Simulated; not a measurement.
# Mn$_{3}$Pb: single-point calculation

The run: single-point calculation of Mn$_{3}$Pb (Pm-3n, 8 atoms in the cell). Method and program: DFT PBE, scalar-relativistic, plane waves, PAW, spin-polarised.

The structure was made by swapping elements on the sites of another compound; it need not be a known phase. It belongs to a series of runs on one base structure; here: A15 type (Pm-3n, No. 223). Figures and captions count atoms from 1; the log counts them from 0 in places.

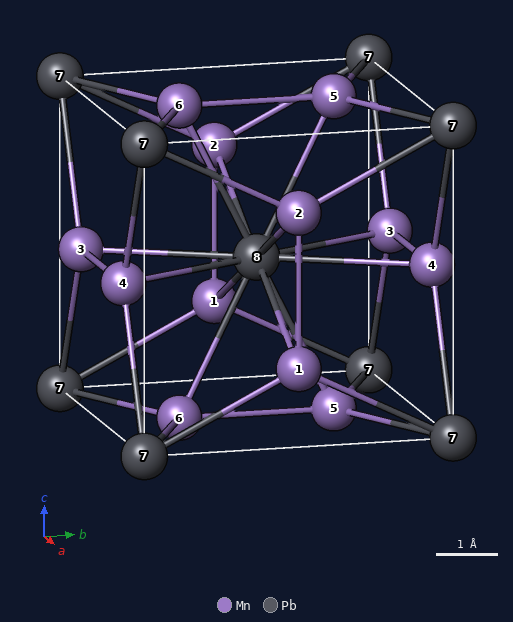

*The input geometry (ball-and-stick view of the cell of the calculation, seen slightly off an axis; atoms are numbered from 1 in the order of the input).*

Near neighbours in the crystal (not all of them lie inside the picture): Mn has 2 Mn at 2.63 Å and 4 Pb at 2.94 Å; Pb has 12 Mn at 2.94 Å.

**The input**
```yaml
crystal:
  lattice:
    - [5.2527966727, 0.0, 0.0]
    - [0.0, 5.2527966727, 0.0]
    - [0.0, 0.0, 5.2527966727]
  atoms:
    - { symbol: Mn, position: [0.0, 0.5, 0.25], spin: 4.0 }
    - { symbol: Mn, position: [0.0, 0.5, 0.75], spin: 4.0 }
    - { symbol: Mn, position: [0.25, 0.0, 0.5], spin: 4.0 }
    - { symbol: Mn, position: [0.75, 0.0, 0.5], spin: 4.0 }
    - { symbol: Mn, position: [0.5, 0.75, 0.0], spin: 4.0 }
    - { symbol: Mn, position: [0.5, 0.25, 0.0], spin: 4.0 }
    - { symbol: Pb, position: [0.0, 0.0, 0.0] }
    - { symbol: Pb, position: [0.5, 0.5, 0.5] }
basis:
  ecutwfc: 420
kpoints:
  mp_grid: { grid: [4, 4, 4] }
hamiltonian:
  xc: pbe
scf:
  occupations: { method: gaussian, width: 0.1 }
  lower_state_search: "off"
output:
  forces: true
  stress: true
  eigenvalues: true
  populations: true
magnetization:
  spin_polarized: true
```

Run on 1 thread of Arm Neoverse V1, 24 GiB of memory available, shared host.

Command:
```bash
dft run input.yaml --threads 1 --pin off --max-ram 2560MiB --backend cpu --events-out ev --progress --plain --runs-dir out
```

**What the program printed**
```
Engine: dft, aarch64-unknown-linux-gnu
Pseudopotentials: kind: paw
Pseudopotential: Mn, paw, valence charge 15, recommended cutoff 420 eV (normal), Mn.paw
Pseudopotential: Pb, paw, valence charge 14, recommended cutoff 420 eV (normal), Pb.paw
Functional definition: PBE
  parameter kappa = 0.804
  parameter beta = 0.06672455060314922
  exchange = pbe_x(kappa = kappa, mu = beta*pi^2/3)
  correlation = pbe_c(beta = beta)
Crystal: 8 atoms, lattice volume = 144.934 Å³
Basis set: ecut = 420 eV, 2897 PW (Γ), exchange–correlation on 72×72×72 points (8 copies of the dense FFT grid, shifted against one another)
Bands: 86, of which v1, the nominal top of the filled ones, is band 59 counted from 1 (58 counted from 0)
Symmetry: 48 space group operations
Space group: Pm-3n (ITA 223), of the structure as read, at distance tolerance 5.3e-5 Å
Magnetic group: BNS 223.104 (UNI 1606), of the structure as read, at distance tolerance 5.3e-5 Å
k-points: 10 of 64
Non-local potential: Mn, projectors of the file, l = 0: 3, l = 1: 2, l = 2: 3, l = 3: 1
Non-local potential: Pb, projectors of the file, l = 0: 2, l = 1: 2, l = 2: 2, l = 3: 2
PAW form: soft (Blöchl's): semilocal exchange-correlation on the pseudo side does not see the compensation charge
PAW one-centre angular grid: Mn, 590 points (default); XC on 64 Gauss nodes
PAW one-centre angular grid: Pb, 590 points (default); XC on 64 Gauss nodes
Initial density: superposition of atomic densities (chi_scale 0.1, normalization cell, long waves kept (reshape's long-wave potential 0.00 eV rms))
Starting moments: Σ|m| = 24 μB on 6 of 8 sites
Initial wavefunctions: pseudopotential atomic-orbital guess
Functional: x = pbe(κ = 0.804, μ = 0.2195149727645171), c = pbe(β = 0.06672455060314922)
SCF iter   1: F=—  HF=-47209.272943 eV  |F-HF|=—  |Δ(HF+E_count)|=         —  Δρ=8.65e-2 (↑7.04e-2 ↓8.65e-2)  dr2=3.88e1  dr2_m=4.21e-1  M=20.824 μB ∫|m|=21.325 μB  β_m=0.30  ethr=3.10e-3  ⟨swp⟩=5.7  Hψ=6435  notcnv=0  defer=33
preconditioner: auto → Kerker (q_TF=auto, 2.636 Å⁻¹)  [metal: Δε(μ)=0.064 eV  Ē_g=9.896 eV  σ=0.100 eV  W_gap=0.34  n_scr=32 (ndim 8)  ℏωp=25.8 eV  f_vac=0.000  D(μ)=8.62/eV (n_scr^D=80)]
spin=Collinear: Kerker preconditioning applied to the charge; magnetization (m = ρ↑ − ρ↓) channel mixes plain (no charge-response kernel on spin).
SCF iter   2: F=—  HF=-47203.314584 eV  |F-HF|=—  |Δ(HF+E_count)|=    5.96e0  Δρ=3.14e-2 (↑1.84e-2 ↓3.14e-2)  dr2=6.71e0  dr2_m=1.92e-1  M=21.597 μB ∫|m|=22.192 μB  β_m=0.30  ethr=3.10e-3  ⟨swp⟩=3.0  Hψ=3744  notcnv=0  defer=217
Mixer restart at iter 2: flushing history
spin-set hold released at iteration 2 (the charge has settled, or the pull on large starting moments outlasts its swing): the magnetisation degrees of freedom join the quasi-Newton model from the next iteration; the mixer history was flushed
SCF iter   3: F=—  HF=-47202.386110 eV  |F-HF|=—  |Δ(HF+E_count)|=   9.28e-1  Δρ=1.92e-2 (↑1.43e-2 ↓1.92e-2)  dr2=3.13e0  dr2_m=1.06e-1  M=21.631 μB ∫|m|=22.281 μB  β_m=0.57  ethr=3.10e-3  ⟨swp⟩=2.3  Hψ=2279  notcnv=0  defer=217
SCF iter   4: F=—  HF=-47201.573601 eV  |F-HF|=—  |Δ(HF+E_count)|=   8.13e-1  Δρ=7.28e-3 (↑7.28e-3 ↓6.20e-3)  dr2=5.09e-1  dr2_m=4.15e-3  M=21.658 μB ∫|m|=22.446 μB  β_m=0.57  ethr=2.65e-3  ⟨swp⟩=3.0  Hψ=2608  notcnv=0  defer=217
SCF iter   5: F=—  HF=-47201.467742 eV  |F-HF|=—  |Δ(HF+E_count)|=   1.06e-1  Δρ=4.97e-3 (↑3.85e-3 ↓4.97e-3)  dr2=9.11e-2  dr2_m=1.13e-3  M=21.700 μB ∫|m|=22.517 μB  β_m=0.73  ethr=4.31e-4  ⟨swp⟩=3.0  Hψ=2651  notcnv=0  defer=219
SCF iter   6: F=—  HF=-47201.445466 eV  |F-HF|=—  |Δ(HF+E_count)|=   2.23e-2  Δρ=2.10e-3 (↑2.10e-3 ↓1.01e-3)  dr2=4.75e-3  dr2_m=2.60e-3  M=21.789 μB ∫|m|=22.609 μB  β_m=0.85  ethr=7.72e-5  ⟨swp⟩=2.0  Hψ=2318  notcnv=0  defer=219
SCF iter   7: F=—  HF=-47201.446101 eV  |F-HF|=—  |Δ(HF+E_count)|=   6.34e-4  Δρ=1.55e-3 (↑1.55e-3 ↓3.59e-4)  dr2=2.88e-3  dr2_m=8.13e-4  M=21.839 μB ∫|m|=22.657 μB  β_m=0.92  ethr=4.02e-6  ⟨swp⟩=2.0  Hψ=1946  notcnv=0  defer=219
SCF iter   8: F=—  HF=-47201.445853 eV  |F-HF|=—  |Δ(HF+E_count)|=   2.48e-4  Δρ=1.88e-4 (↑1.09e-4 ↓1.88e-4)  dr2=3.51e-5  dr2_m=2.03e-5  M=21.875 μB ∫|m|=22.689 μB  β_m=0.95  ethr=2.44e-6  ⟨swp⟩=2.0  Hψ=1939  notcnv=0  defer=219
SCF iter   9: F=—  HF=-47201.445864 eV  |F-HF|=—  |Δ(HF+E_count)|=   1.11e-5  Δρ=9.64e-5 (↑4.82e-5 ↓9.64e-5)  dr2=2.50e-5  dr2_m=1.40e-6  M=21.882 μB ∫|m|=22.697 μB  β_m=0.98  ethr=2.97e-8  ⟨swp⟩=2.1  Hψ=2625  notcnv=0  defer=219
SCF iter  10: F=—  HF=-47201.445863 eV  |F-HF|=—  |Δ(HF+E_count)|=   1.13e-6  Δρ=1.89e-5 (↑1.89e-5 ↓8.73e-6)  dr2=3.08e-7  dr2_m=1.62e-7  M=21.885 μB ∫|m|=22.700 μB  β_m=0.99  ethr=2.12e-8  ⟨swp⟩=2.0  Hψ=1977  notcnv=0  defer=219
SCF iter  11: F=-47201.445863 eV  HF=-47201.445863 eV  |F-HF|=0.00e0  |Δ(HF+E_count)|=   1.23e-7  Δρ=1.17e-6 (↑1.11e-6 ↓1.17e-6)  dr2=5.38e-9  dr2_m=2.09e-10  M=21.886 μB ∫|m|=22.701 μB  ethr=8.47e-11  ⟨swp⟩=12.3  Hψ=9670  notcnv=0
SCF 1 converged in 11 iterations: F = -47201.445863 eV  dr2 = 5.38e-9
  greatest PAW one-centre occupation: 1.002 electrons in one spin orbital (limit 2), on the Mn atom at site 5 (counted from 0), in its partial waves of l = 1
```

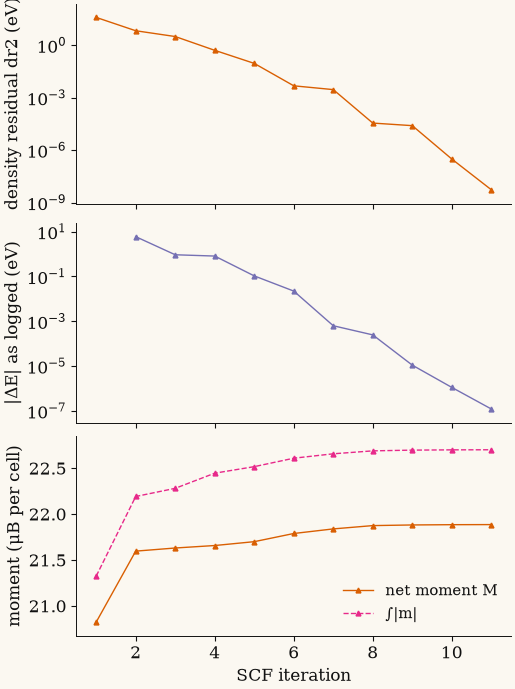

*Convergence of the self-consistent field: density residual dr2, size of the energy change and magnetic moment against the SCF iteration.*

The residual falls at every step. The net moment goes from 20.8 to 21.9 μB per cell.

```
SCF converged after 11 iterations
Magnetization: 21.8860 μB (69.9430 up, 48.0570 down)
Absolute magnetization: 22.7278 μB (∫|ρ↑−ρ↓|, with the PAW one-centre terms)
Spin contamination: 0.5008 ħ² per cell (⟨S²⟩ above its minimum at these occupations)
Per-site moments (μB) at R_I (Å): [(3.5431760386293507, 1.0833893137443749), (3.5431760386293516, 1.0833893137443749), (3.543176038629352, 1.0833893137443749), (3.5431760386293516, 1.0833893137443749), (3.5431760386293525, 1.0833893137443749), (3.5431760386293525, 1.0833893137443749), (-0.09051066026429454, 1.211266075814635), (-0.09051066026429416, 1.211266075814635)]
Free energy (F): -47201.445863 eV
Harris-Foulkes:  -47201.445863 eV  (|F-HF|=0.00e0)
Internal energy: -47201.413292 eV  (E = F + TS)
E sigma→0 (E₀):  -47201.429578 eV
Entropy (-TS):   -0.032571 eV (-4.071 meV/atom)
Fermi energy:    13.473170 eV
--- Per-component energies (eV) ---
  E_band       = -1530.805211
  E_kinetic    = 2396.205805
  E_local      = -14076.714266  (includes V_loc(G=0)·N_el)
  E_nonlocal   = 2196.647099
  E_hartree    = 5801.643496
  E_xc         = -1108.872804
  E_vxc        = -1119.143805  (∫ρ·V_xc dr)
  E_paw        = -28654.696571  (= ΣΔE_a)
  E_vpaw       = -2531.088292  (= ΣTr[D̂ρ^β])
  E_aug_tail   = 0.000035  (compensation charges beyond the density's cutoff)
  E_ewald      = -13755.626087
  E_smearing   = -0.032571  (= −TS)
  E_closure    = -0.000000  (closes the sum)
  Σ components = -47201.445863   (vs F -47201.445863, Δ=0.00e0)
--- Forces (eV/Å), atoms counted from 1 ---
  atom   1  Mn    -0.00000000    -0.00000000     0.00000000
  atom   2  Mn    -0.00000000    -0.00000000     0.00000000
  atom   3  Mn     0.00000000    -0.00000000     0.00000000
  atom   4  Mn     0.00000000     0.00000000     0.00000000
  atom   5  Mn     0.00000000    -0.00000000    -0.00000000
  atom   6  Mn    -0.00000000     0.00000000     0.00000000
  atom   7  Pb     0.00000000     0.00000000     0.00000000
  atom   8  Pb     0.00000000    -0.00000000     0.00000000
  max |Σ_I F_I| component: 1.45e-18 eV/Å
--- Stress (GPa, compression-positive) ---
       -3.265000       0.000000       0.000000
        0.000000      -3.265000       0.000000
       -0.000000       0.000000      -3.265000
  P = ⅓ Tr σ = -3.2650 GPa (-32.650 kbar)
--- Band table (eV; the first three rows and the last of 20) ---
  k-point 0 ↑: bands = ["-67.1699", "-67.1655", "-67.1655", "-67.1427", "-67.1427", "-67.1427", "-36.0167", "-36.0167", "-36.0167", "-35.9874", "-35.9874", "-35.9874", "-35.9845", "-35.9845", "-35.9845", "-35.9761", "-35.9761", "-35.9761", "-35.8710", "-35.8710", "-35.8589", "-35.6488", "-35.6488", "-35.6488", "-3.1929", "-3.1929", "-3.1704", "-3.1704", "-3.1659", "-3.1659", "-3.1659", "-3.1302", "-3.1302", "-3.1302", "2.9683", "4.8161", "9.5330", "9.5330", "9.5330", "9.8952", "9.8952", "10.0069", "10.0069", "10.0069", "10.2664", "10.4720", "10.4720", "10.4720", "10.6191", "11.0236", "11.0236", "11.0236", "11.2263", "11.2263", "11.8785", "11.8785", "11.8785", "12.0360", "12.0360", "12.4070", "12.4070", "12.4070", "12.4191", "12.4191", "12.4191", "12.7414", "13.4386", "13.4386", "13.4386", "13.4491", "13.4491", "13.9460", "16.3077", "16.3077", "16.3077", "17.9518", "17.9518", "18.4698", "18.4698", "18.4698", "19.5017", "19.5017", "19.5017", "21.1284", "22.4752", "22.4752"]
  k-point 1 ↑: bands = ["-67.1687", "-67.1660", "-67.1627", "-67.1462", "-67.1426", "-67.1426", "-36.0157", "-36.0157", "-36.0127", "-35.9920", "-35.9905", "-35.9905", "-35.9833", "-35.9810", "-35.9810", "-35.9775", "-35.9775", "-35.9773", "-35.8696", "-35.8648", "-35.8344", "-35.6810", "-35.6488", "-35.6488", "-3.1886", "-3.1875", "-3.1726", "-3.1713", "-3.1634", "-3.1634", "-3.1609", "-3.1378", "-3.1378", "-3.1356", "3.2515", "4.6153", "8.8827", "9.2909", "9.5915", "9.5915", "10.0864", "10.0864", "10.2309", "10.3239", "10.4755", "10.4967", "10.5367", "10.5367", "10.6973", "10.9957", "11.1075", "11.1075", "11.2505", "11.2576", "11.8206", "11.8755", "11.8755", "11.9581", "11.9820", "12.3669", "12.3669", "12.4062", "12.4062", "12.4239", "12.4414", "12.4425", "12.8270", "12.9913", "13.3257", "13.3257", "14.1215", "15.2165", "15.4100", "15.4100", "16.5502", "16.7613", "18.6374", "18.6374", "18.8230", "19.5343", "19.5937", "20.8018", "20.8018", "21.1831", "21.1831", "21.2586"]
  k-point 2 ↑: bands = ["-67.1671", "-67.1671", "-67.1546", "-67.1546", "-67.1427", "-67.1427", "-36.0147", "-36.0147", "-36.0027", "-36.0027", "-35.9914", "-35.9914", "-35.9812", "-35.9812", "-35.9803", "-35.9803", "-35.9773", "-35.9773", "-35.8666", "-35.8666", "-35.7583", "-35.7583", "-35.6488", "-35.6488", "-3.1810", "-3.1810", "-3.1757", "-3.1757", "-3.1577", "-3.1577", "-3.1486", "-3.1486", "-3.1485", "-3.1485", "3.9612", "3.9612", "8.6834", "8.6834", "9.6116", "9.6116", "10.2064", "10.2064", "10.4881", "10.4881", "10.8116", "10.8116", "10.8711", "10.8711", "10.9178", "10.9178", "10.9353", "10.9353", "11.0800", "11.0800", "11.7159", "11.7159", "11.8927", "11.8927", "11.9119", "11.9119", "12.3422", "12.3422", "12.4637", "12.4637", "12.6483", "12.6483", "12.6782", "12.6782", "12.9198", "12.9198", "14.8350", "14.8350", "14.8478", "14.8478", "17.6607", "17.6607", "19.2495", "19.2495", "19.3349", "19.3349", "19.5311", "19.5311", "19.8078", "19.8078", "22.5974", "22.5974"]
  k-point 9 ↓: bands = ["-63.2851", "-63.2851", "-63.2851", "-63.2851", "-63.2851", "-63.2851", "-32.1480", "-32.1480", "-32.1304", "-32.1304", "-32.1304", "-32.1304", "-32.1304", "-32.1304", "-32.1171", "-32.1171", "-32.1171", "-32.1171", "-32.0976", "-32.0976", "-32.0976", "-32.0976", "-32.0976", "-32.0976", "-3.1904", "-3.1904", "-3.1904", "-3.1904", "-3.1838", "-3.1838", "-3.1838", "-3.1838", "-3.1838", "-3.1838", "4.5261", "4.5261", "9.7565", "9.7565", "9.7565", "9.7565", "9.7565", "9.7565", "13.4678", "13.4678", "13.4678", "13.4678", "13.4678", "13.4678", "14.1048", "14.1048", "14.1048", "14.1048", "14.1048", "14.1048", "14.4755", "14.4755", "14.4755", "14.4755", "15.4059", "15.4059", "15.4059", "15.4059", "15.4059", "15.4059", "15.7689", "15.7689", "15.7689", "15.7689", "15.7689", "15.7689", "15.8280", "15.8280", "19.8975", "19.8975", "21.5411", "21.5411", "21.5411", "21.5411", "21.5411", "21.5411", "23.2073", "23.2073", "23.2073", "23.2073", "23.5863", "23.5863"]
--- Löwdin populations: 8 sites ---
  site symbol       q [e]    m [muB]
     0     Mn     14.4622     3.7592
     1     Mn     14.4622     3.7592
     2     Mn     14.4622     3.7592
     3     Mn     14.4622     3.7592
     4     Mn     14.4622     3.7592
     5     Mn     14.4622     3.7592
     6     Pb     15.0159    -0.2606
     7     Pb     15.0159    -0.2606
  spilling = 0.010125 (of n_electrons = 118.000000)
```

**File populations.tsv**
```
# site	symbol	l	j	q_up	q_dn
# orbitals = lowdin
# n_electrons = 118.000000
# spilling = 0.010125
0	Mn	0_3S	-	0.999313	0.999422
0	Mn	0_4S	-	0.345336	0.344652
0	Mn	1_3P	-	2.998192	2.997715
0	Mn	2_3D	-	4.767898	1.009706
1	Mn	0_3S	-	0.999313	0.999422
1	Mn	0_4S	-	0.345336	0.344652
1	Mn	1_3P	-	2.998192	2.997715
1	Mn	2_3D	-	4.767898	1.009706
2	Mn	0_3S	-	0.999313	0.999422
2	Mn	0_4S	-	0.345336	0.344652
2	Mn	1_3P	-	2.998192	2.997715
2	Mn	2_3D	-	4.767898	1.009706
3	Mn	0_3S	-	0.999313	0.999422
3	Mn	0_4S	-	0.345336	0.344652
3	Mn	1_3P	-	2.998192	2.997715
3	Mn	2_3D	-	4.767898	1.009706
4	Mn	0_3S	-	0.999313	0.999422
4	Mn	0_4S	-	0.345336	0.344652
4	Mn	1_3P	-	2.998192	2.997715
4	Mn	2_3D	-	4.767898	1.009706
5	Mn	0_3S	-	0.999313	0.999422
5	Mn	0_4S	-	0.345336	0.344652
5	Mn	1_3P	-	2.998192	2.997715
5	Mn	2_3D	-	4.767898	1.009706
6	Pb	0_6S	-	0.847551	0.816122
6	Pb	1_6P	-	1.535812	1.836935
6	Pb	2_5D	-	4.994320	4.985197
7	Pb	0_6S	-	0.847551	0.816122
7	Pb	1_6P	-	1.535812	1.836935
7	Pb	2_5D	-	4.994320	4.985197
```

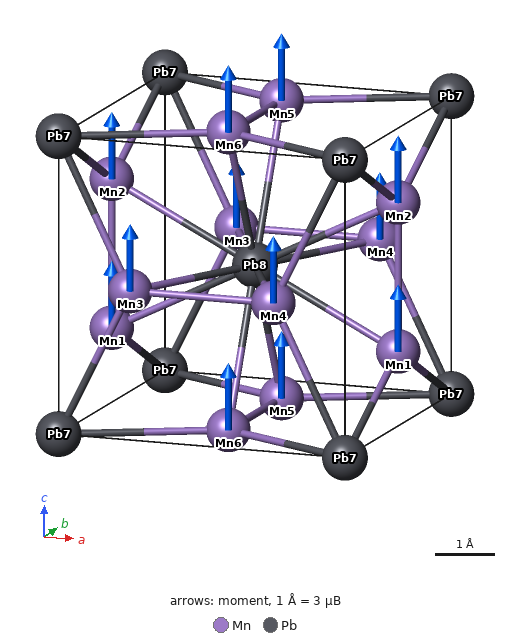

*Magnetic moments of the sites as blue arrows (ball-and-stick view of the cell of the calculation, seen slightly off an axis; atoms are numbered from 1 in the order of the input); small moments hardly show. The run is collinear, so the axis drawn is arbitrary.*

Site moments: all 6 Mn atoms (3.54 μB); Pb7, Pb8 (−0.09 μB). They are counted near the atoms and needn't add up to the moment of the cell.

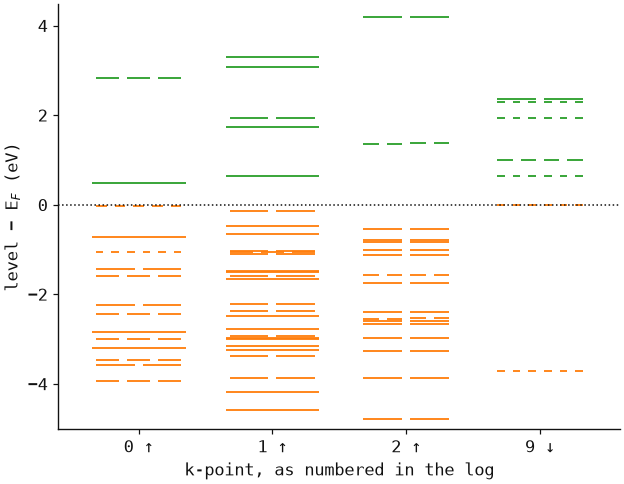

*Kohn–Sham levels near the Fermi level (dotted) at the few k-points that the log prints; levels within 0.02 eV of each other stand side by side.*

The system is metallic on the full mesh.

**Summary**

```json
{"quantity": "outcome", "value": "converged"}
{"quantity": "space group (tolerance 0.01 Å)", "value": "Pm-3n (223)"}
{"quantity": "electrons treated", "value": "118"}
{"quantity": "free energy", "value": "−47201.4459 eV"}
{"quantity": "Fermi energy", "value": "13.473 eV"}
{"quantity": "gap on the k-point mesh", "value": "none (metallic)"}
{"quantity": "net moment of the cell", "value": "21.89 μB"}
{"quantity": "integrated absolute moment", "value": "22.73 μB"}
{"quantity": "pressure", "value": "−3.27 GPa"}
{"quantity": "largest force (length of the vector)", "value": "under 0.001 eV/Å"}
{"quantity": "wall time", "value": "26 s"}
{"quantity": "peak memory", "value": "0.53 GiB"}
```

**Remarks**

Spin–orbit coupling is left out, which matters for Pb.
